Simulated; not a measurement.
**C3H9O4P (SMILES O=P(OC)(OC)OC): a chain of runs**

Aim: a geometry optimisation (singlet C3H9O4P, HF/STO-3G), then the harmonic vibrations (singlet C3H9O4P, HF/STO-3G), then the energy (doublet C3H9O4P+, UHF/STO-3G), then a geometry optimisation (doublet C3H9O4P+, UHF/STO-3G), then a geometry optimisation (singlet C3H9O4P, HF/3-21G), then the harmonic vibrations (singlet C3H9O4P, HF/3-21G) of C3H9O4P. 

The calculation is run with an electronic-structure code.

**1. The structure to begin with**

C3H9O4P has 17 atoms, charge 0, and is taken as a singlet. SMILES: `O=P(OC)(OC)OC`. Geometry: relaxed at PBE0-D4/def2-TZVP. This is one conformer, not always the lowest. The run starts from this shape.

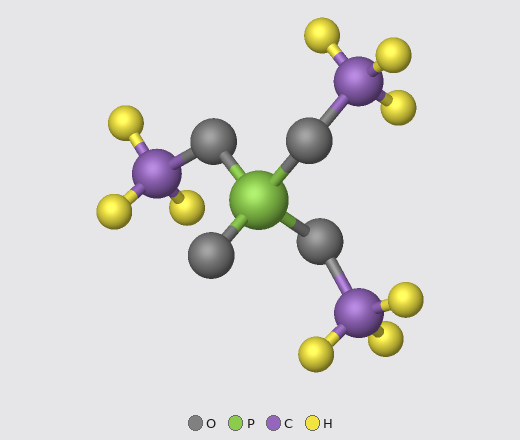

The structure, seen from a chosen angle (oxygen grey, phosphorus green, carbon purple, hydrogen yellow).

**2. A geometry optimisation at HF/STO-3G (run 1)**

Contents of in.yaml:

```yaml
crystal:
  periodic: [false, false, false]
  atoms:
    - {symbol: O, position_ang: [0.241710, -0.390440, 2.068480]}
    - {symbol: P, position_ang: [0.337860, -0.115170, 0.641090]}
    - {symbol: O, position_ang: [1.505940, -0.899910, -0.065030]}
    - {symbol: C, position_ang: [1.770940, -0.743630, -1.455030]}
    - {symbol: O, position_ang: [0.623810, 1.372590, 0.195530]}
    - {symbol: C, position_ang: [-0.194220, 2.416220, 0.718540]}
    - {symbol: O, position_ang: [-0.983020, -0.434210, -0.187110]}
    - {symbol: C, position_ang: [-1.764600, -1.568850, 0.180720]}
    - {symbol: H, position_ang: [0.862400, -0.892080, -2.042970]}
    - {symbol: H, position_ang: [2.176090, 0.249760, -1.654230]}
    - {symbol: H, position_ang: [2.506450, -1.501310, -1.719510]}
    - {symbol: H, position_ang: [-0.244580, 2.351100, 1.806860]}
    - {symbol: H, position_ang: [-1.199730, 2.356230, 0.296220]}
    - {symbol: H, position_ang: [0.270340, 3.355850, 0.425450]}
    - {symbol: H, position_ang: [-2.722950, -1.468490, -0.326220]}
    - {symbol: H, position_ang: [-1.276310, -2.491000, -0.144100]}
    - {symbol: H, position_ang: [-1.910120, -1.596660, 1.261330]}
basis:
  gaussian:
    orbitals: STO-3G
hamiltonian:
  xc: hf
relax:
  f_tol: 0.002
output:
  orbitals: {seedname: orbitals}
```

Command:

```console
dft run in.yaml --threads 1 --pin off --max-ram 3480MiB --events-out events.jsonl --progress --plain --runs-dir runs
```

Output, shortened:

```text
Warning: RAYON_NUM_THREADS=1 ignored (pool sized by the plan → 1); use --threads N
[...]
Functional definition: HF
  name "HF"
[...]
812 factors; integrals over basis functions are off by at most 8.0e-6 eV
[...]
mean field -20398.43199673 eV, -749.6285493261 hartree, gradient 1.4e-5 eV, S^2 0.000000; 0 other end points of the search recorded, 0 dependent functions left out
[...]
reference -20398.43199673 eV, -749.6285493261 hartree; 37, 37 occupied and 16, 16 virtual orbitals, 812 factors
relax step   1: F+E_penalty+E_count = -20398.43199673 eV  Δ(F+E_penalty+E_count) = +0.000e0 eV  max|allowed force component| = 4.966e0 eV/Å  Δτ_max = 0.0000 Å  (28 SCF iters, accepted)
[...]
relax step   5: F+E_penalty+E_count = -20399.22180921 eV  Δ(F+E_penalty+E_count) = +2.715e-3 eV  max|allowed force component| = 3.507e-1 eV/Å  Δτ_max = 0.0911 Å  (34 SCF iters, rejected (line search))
[...]
relax step   9: F+E_penalty+E_count = -20399.22980276 eV  Δ(F+E_penalty+E_count) = -6.025e-4 eV  max|allowed force component| = 5.039e-2 eV/Å  Δτ_max = 0.0349 Å  (27 SCF iters, accepted)
[...]
relax step  13: F+E_penalty+E_count = -20399.23047554 eV  Δ(F+E_penalty+E_count) = -4.699e-5 eV  max|allowed force component| = 6.757e-3 eV/Å  Δτ_max = 0.0211 Å  (29 SCF iters, accepted)
[...]
relax step  15: F+E_penalty+E_count = -20399.23048680 eV  Δ(F+E_penalty+E_count) = -3.609e-6 eV  max|allowed force component| = 2.292e-3 eV/Å  Δτ_max = 0.0034 Å  (29 SCF iters, accepted)
[...]
Atom 0 at     0.063686    -0.280640     2.162754 Å, force     0.000595    -0.000746     0.000086 eV/Å
Atom 1 at     0.279668    -0.112844     0.622286 Å, force    -0.000419     0.000711    -0.001798 eV/Å
Atom 2 at     1.559838    -0.957179    -0.037932 Å, force     0.000065    -0.000093     0.000335 eV/Å
Atom 3 at     1.763046    -0.737032    -1.441563 Å, force    -0.000794     0.000072     0.001289 eV/Å
Atom 4 at     0.576212     1.423459     0.028271 Å, force    -0.000048    -0.001468     0.000181 eV/Å
Atom 5 at    -0.111715     2.448353     0.756747 Å, force    -0.000692     0.001033    -0.000280 eV/Å
Atom 6 at    -1.006425    -0.528446    -0.371482 Å, force     0.000646     0.000723     0.000259 eV/Å
Atom 7 at    -1.776481    -1.626248     0.135251 Å, force     0.001052     0.000059     0.000268 eV/Å
Atom 8 at     0.872346    -0.973521    -2.031895 Å, force     0.000044     0.000138    -0.000279 eV/Å
Atom 9 at     2.057085     0.294126    -1.659056 Å, force     0.000071     0.000246    -0.000299 eV/Å
Atom 10 at     2.571228    -1.400295    -1.756353 Å, force    -0.000004    -0.000093     0.000264 eV/Å
Atom 11 at     0.051012     2.371564     1.836711 Å, force    -0.000123    -0.000160    -0.000766 eV/Å
Atom 12 at    -1.190874     2.427585     0.570400 Å, force     0.000781     0.000169     0.000492 eV/Å
Atom 13 at     0.275965     3.409858     0.414440 Å, force    -0.000231    -0.000177     0.000354 eV/Å
Atom 14 at    -2.692345    -1.687435    -0.455932 Å, force     0.000089    -0.000314     0.000282 eV/Å
Atom 15 at    -1.243362    -2.578431     0.040258 Å, force    -0.000898     0.000276     0.000255 eV/Å
Atom 16 at    -2.048872    -1.492875     1.187114 Å, force    -0.000133    -0.000376    -0.000643 eV/Å
Dipole moment:    -0.171183     0.084475    -0.409862 e Å
```

Run time: 20 s. Hardware: 1 thread of AMD EPYC 9R45 (Zen 5), shared host; peak memory 0.14 GiB.

Step by step:

```tsv
step	energy from the first frame kept (eV)	largest force (eV/Å)
1	0.0000	5.0582
2	-0.4971	2.8053
3	-0.7827	0.4118
4	-0.7925	0.1344
5	-0.7898	0.4922
6	-0.7950	0.0540
7	-0.7960	0.0820
8	-0.7972	0.0746
9	-0.7978	0.0565
10	-0.7982	0.0466
11	-0.7984	0.0132
12	-0.7984	0.0077
13	-0.7985	0.0070
14	-0.7985	0.0044
15	-0.7985	0.0027
16	-0.7985	0.0020
```

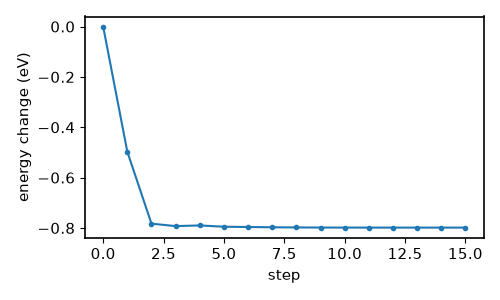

Energy along the run.

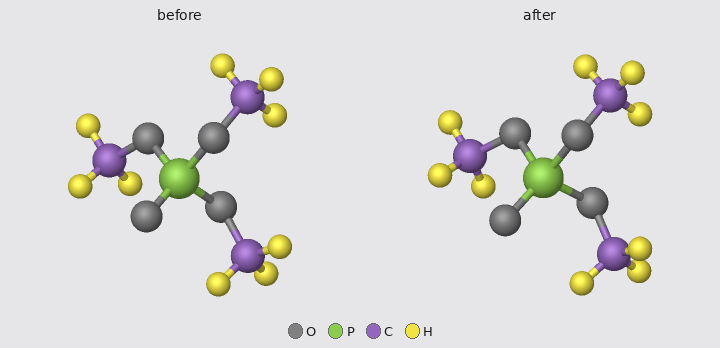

Before and after, at one scale.

After the run. Bond lengths: O1–P2 1.565 Å, P2–O3 1.670 Å, O3–C4 1.435 Å, P2–O5 1.674 Å, O5–C6 1.433 Å, P2–O7 1.678 Å, O7–C8 1.434 Å, C4–H9 1.094 Å, C4–H10 1.094 Å, C4–H11 1.092 Å, C6–H12 1.095 Å, C6–H13 1.095 Å, C6–H14 1.092 Å, C8–H15 1.092 Å, C8–H16 1.095 Å, C8–H17 1.095 Å. Some angles: O1–P2–O3 116.2°, O1–P2–O5 118.2°, O1–P2–O7 116.8°, O3–P2–O5 100.8°, O3–P2–O7 103.2°, O5–P2–O7 98.8°, P2–O3–C4 114.7°, P2–O5–C6 113.0°, P2–O7–C8 113.1°, O3–C4–H9 112.3°.

**3. The harmonic vibrations at HF/STO-3G (run 2)**

Contents of job.yaml:

```yaml
crystal:
  periodic: [false, false, false]
  atoms:
    - {symbol: O, position_ang: [0.063686, -0.280640, 2.162754]}
    - {symbol: P, position_ang: [0.279668, -0.112844, 0.622286]}
    - {symbol: O, position_ang: [1.559838, -0.957179, -0.037932]}
    - {symbol: C, position_ang: [1.763046, -0.737032, -1.441563]}
    - {symbol: O, position_ang: [0.576212, 1.423459, 0.028271]}
    - {symbol: C, position_ang: [-0.111715, 2.448353, 0.756747]}
    - {symbol: O, position_ang: [-1.006425, -0.528446, -0.371482]}
    - {symbol: C, position_ang: [-1.776481, -1.626248, 0.135251]}
    - {symbol: H, position_ang: [0.872346, -0.973521, -2.031895]}
    - {symbol: H, position_ang: [2.057085, 0.294126, -1.659056]}
    - {symbol: H, position_ang: [2.571228, -1.400295, -1.756353]}
    - {symbol: H, position_ang: [0.051012, 2.371564, 1.836711]}
    - {symbol: H, position_ang: [-1.190874, 2.427585, 0.570400]}
    - {symbol: H, position_ang: [0.275965, 3.409858, 0.414440]}
    - {symbol: H, position_ang: [-2.692345, -1.687435, -0.455932]}
    - {symbol: H, position_ang: [-1.243362, -2.578431, 0.040258]}
    - {symbol: H, position_ang: [-2.048872, -1.492875, 1.187114]}
basis:
  gaussian: {orbitals: STO-3G}
hamiltonian: {xc: hf}
phonons: {temperatures: {t_min: 298.15, t_max: 298.15, t_step: 1}}
```

Command:

```console
dft run job.yaml --threads 1 --pin off --max-ram 3480MiB --events-out events.jsonl --progress --plain --runs-dir runs
```

Output, shortened:

```text
Warning: RAYON_NUM_THREADS=1 ignored (pool sized by the plan → 1); use --threads N
Functional definition: HF
  name "HF"
[...]
801 factors; integrals over basis functions are off by at most 9.6e-6 eV
[...]
mean field -20399.23047298 eV, -749.6578927868 hartree, gradient 8.5e-5 eV, S^2 0.000000; 0 other end points of the search recorded, 0 dependent functions left out
[...]
reference -20399.23047298 eV, -749.6578927868 hartree; 37, 37 occupied and 16, 16 virtual orbitals, 801 factors
[...]
801 factors; integrals over basis functions are off by at most 9.6e-6 eV
[...]
mean field -20399.23046519 eV, -749.6578925006 hartree, gradient 2.5e-6 eV, S^2 0.000000; 0 other end points of the search recorded, 0 dependent functions left out
[...]
reference -20399.23046519 eV, -749.6578925006 hartree; 37, 37 occupied and 16, 16 virtual orbitals, 801 factors
[...]
801 factors; integrals over basis functions are off by at most 9.6e-6 eV
[...]
Atom 7 at    -1.776481    -1.626248     0.135251 Å, force     0.001046     0.000085     0.000264 eV/Å
Atom 8 at     0.872346    -0.973521    -2.031895 Å, force     0.000031     0.000147    -0.000274 eV/Å
Atom 9 at     2.057085     0.294126    -1.659056 Å, force     0.000069     0.000266    -0.000296 eV/Å
Atom 10 at     2.571228    -1.400295    -1.756353 Å, force    -0.000003    -0.000090     0.000252 eV/Å
Atom 11 at     0.051012     2.371564     1.836711 Å, force    -0.000118    -0.000153    -0.000753 eV/Å
Atom 12 at    -1.190874     2.427585     0.570400 Å, force     0.000785     0.000169     0.000489 eV/Å
Atom 13 at     0.275965     3.409858     0.414440 Å, force    -0.000240    -0.000180     0.000353 eV/Å
Atom 14 at    -2.692345    -1.687435    -0.455932 Å, force     0.000086    -0.000327     0.000290 eV/Å
Atom 15 at    -1.243362    -2.578431     0.040258 Å, force    -0.000882     0.000257     0.000256 eV/Å
Atom 16 at    -2.048872    -1.492875     1.187114 Å, force    -0.000154    -0.000375    -0.000632 eV/Å
Dipole moment:    -0.171182     0.084474    -0.409863 e Å
[...]
```

It took 1.7 min on 1 thread of AMD EPYC 9R45 (Zen 5), shared host; peak memory 0.14 GiB.

**4. The doublet cation: a single-point energy at UHF/STO-3G (run 3)**

Edit job.yaml of step 3 so:

```diff
@@ -21,4 +21,9 @@
 basis:
-  gaussian: {orbitals: STO-3G}
-hamiltonian: {xc: hf}
-phonons: {temperatures: {t_min: 298.15, t_max: 298.15, t_step: 1}}
+  gaussian:
+    orbitals: STO-3G
+total_charge: 1
+magnetization:
+  spin_polarized: true
+  initial_magnetization: 1
+hamiltonian:
+  xc: hf
```

Command:

```console
dft run job.yaml --threads 1 --pin off --max-ram 3480MiB --events-out events.jsonl --progress --plain --runs-dir runs
```

Output, shortened:

```text
Warning: RAYON_NUM_THREADS=1 ignored (pool sized by the plan → 1); use --threads N
Functional definition: HF
  name "HF"
[...]
739 factors; integrals over basis functions are off by at most 3.3e-5 eV
[...]
mean field -20395.07498095 eV, -749.5051812717 hartree, gradient 7.4e-6 eV, S^2 0.759136; 2 other end points of the search recorded, 0 dependent functions left out
reference -20395.07498095 eV, -749.5051812717 hartree; 37, 36 occupied and 16, 17 virtual orbitals, 739 factors
Total energy: -20395.07498095 eV, -749.5051812717 hartree
```

Run time: 4.2 s. Hardware: 1 thread of AMD EPYC 9R45 (Zen 5), shared host; peak memory 0.18 GiB.

(Continued in part 2 of 2.)
